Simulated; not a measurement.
A series of calculations on GeH4OClF

## 1. Relaxation

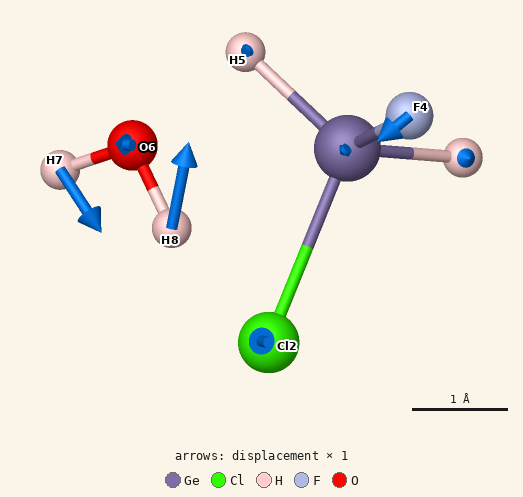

This is a relaxation of GeH$_{4}$OClF. The starting structure is drawn; blue arrows show the displacements, at their true length. The two geometries are superimposed by the best rigid fit.

A ball-and-stick model, seen at a tilt.

The run was meant to prepare an end point of a later path (reaction) calculation, from a guessed geometry; whether the relaxed structure still is that end point isn't judged here.

Method: RKS B3LYP-D4/def2-SVP.

The input:
```yaml
crystal:
  periodic: [false, false, false]
  atoms:
    - { symbol: Ge, position_ang: [0.31014, -0.034247, -0.075146] }
    - { symbol: Cl, position_ang: [0.177662, -0.252546, 2.118225] }
    - { symbol: H, position_ang: [1.811358, 0.089257, -0.381207] }
    - { symbol: F, position_ang: [-0.368727, 1.518088, -0.457083] }
    - { symbol: H, position_ang: [-0.431527, -1.161654, -0.78846] }
    - { symbol: O, position_ang: [-2.568169, -0.108791, 0.656124] }
    - { symbol: H, position_ang: [-2.674729, -0.980597, 1.066397] }
    - { symbol: H, position_ang: [-2.197007, 0.42509, 1.39665] }
basis:
  gaussian: { orbitals: def2-SVP }
hamiltonian:
  xc: b3lyp
  dispersion: d4
relax:
  f_tol: 0.03
  max_steps: 50
```

Run as
```bash
dft run input.yaml --threads 2 --pin off --max-ram 3072MiB --backend cpu --events-out ev --progress --plain --runs-dir out
```

Q: Which element moves most?

A: Hydrogen: up to 0.95 Å, against 0.48 Å for chlorine.

Q: What did the optimiser do to the structure, and how much energy did it gain?

A: H8 moves most after the best rigid fit: 0.95 Å. By element the largest moves are H 0.95 Å, Cl 0.48 Å, F 0.45 Å, O 0.24 Å, Ge 0.11 Å. Some distances before and after: Ge1–Cl2 2.208 → 2.171 Å, Ge1–F4 1.737 → 1.754 Å, O6–H8 0.985 → 0.970 Å. The energy falls by 0.142 eV in 12 accepted moves (16 points after the start). Largest force component: 0.61 eV/Å at the start, 0.027 eV/Å at the end. The line search rejected the trial steps at points 2, 6, 12, 15 of the run, counted from 0. Cost: 25 s on 2 threads of Intel(R) Xeon(R) 6975P-C (Granite Rapids), on a shared host, peak memory 0.24 GiB.

Limits of the set-up: the start holds two separate molecules, 2.6 Å apart at their closest, whose relative position is a soft coordinate.

## 2. Relaxation

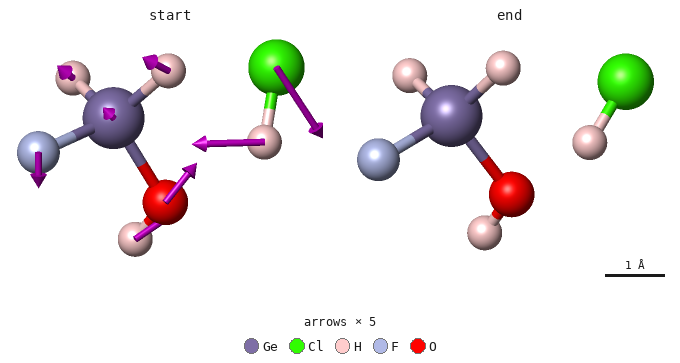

The structure of GeH4OClF before (left) and after (right) a relaxation, at one scale. The purple arrows give the displacements, magnified 5 times.

A ball-and-stick model, seen at a tilt.

The run was meant to prepare an end point of a later path (reaction) calculation, from a guessed geometry; whether the relaxed structure still is that end point isn't judged here.

The calculation used RKS B3LYP-D4/def2-SVP. Set-up: no spin polarisation; force threshold 0.03 eV/Å; at most 50 steps.

Q: Summarise the run.

A: The energy falls by 0.082 eV in 5 geometry steps. Largest force component: 0.88 eV/Å at the start, 0.017 eV/Å at the end. The atom that moves furthest after the best rigid fit is the Cl atom (0.32 Å). Largest moves by element: Cl 0.32 Å, H 0.26 Å, O 0.18 Å, F 0.13 Å, Ge 0.06 Å. Near-neighbour distances that change, for instance: Cl–Ge 3.424 → 3.613 Å, Cl–H 1.335 → 1.313 Å, Ge–O 1.778 → 1.796 Å, F–Ge 1.750 → 1.745 Å. Cost: 9.8 s on 2 threads of Intel(R) Xeon(R) 6975P-C (Granite Rapids), with other jobs on the host, peak memory 0.24 GiB.

Limits of the set-up: the start holds two separate molecules, 2.2 Å apart at their closest, whose relative position is a soft coordinate.

## 3. Path

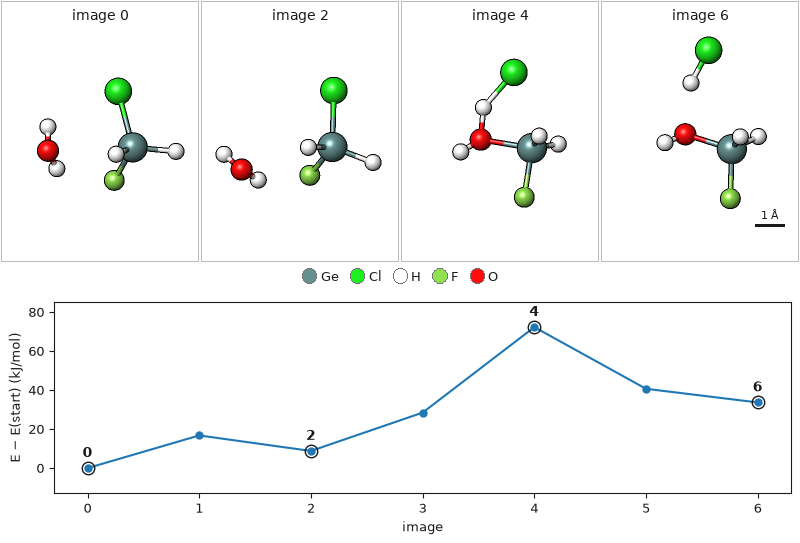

NEB run on GeH$_{4}$OClF. Images are numbered from 0 (start) to 6 (end). A ball-and-stick model, seen face on.

These are results of RKS B3LYP-D4/def2-SVP, not measurements. Settings: 5 movable images; climbing image; force threshold 0.05 eV/Å; iteration limit 60; starting path through a guess of the saddle point.

Question: Read off the barrier and say what moves.

Answer: The path has more than one stage, and so few images may leave a stage unresolved. Breaking: Cl–Ge (2.17 → 3.61 Å), H–O (0.97 → 1.82 Å). Forming: Cl–H (3.48 → 1.31 Å), Ge–O (2.99 → 1.80 Å). Forward barrier 72.3 kJ/mol, backward barrier 38.6 kJ/mol, with image 4 at the top; the reaction energy is +33.7 kJ/mol. The profile has 2 maxima (images 1, 4) with a dip at image 2 (+8.8 kJ/mol), so the process runs in steps. The band converged in 45 iterations. The largest component of the band force went from 190 to 0.033 eV/Å. The climbing image converged on the top of the path. Its vibrational analysis gives one imaginary mode (347i cm⁻¹), as a transition state must have.

The run took 4.7 min on 2 threads of Intel(R) Xeon(R) 6975P-C (Granite Rapids), with other jobs on the host, peak memory 0.26 GiB.
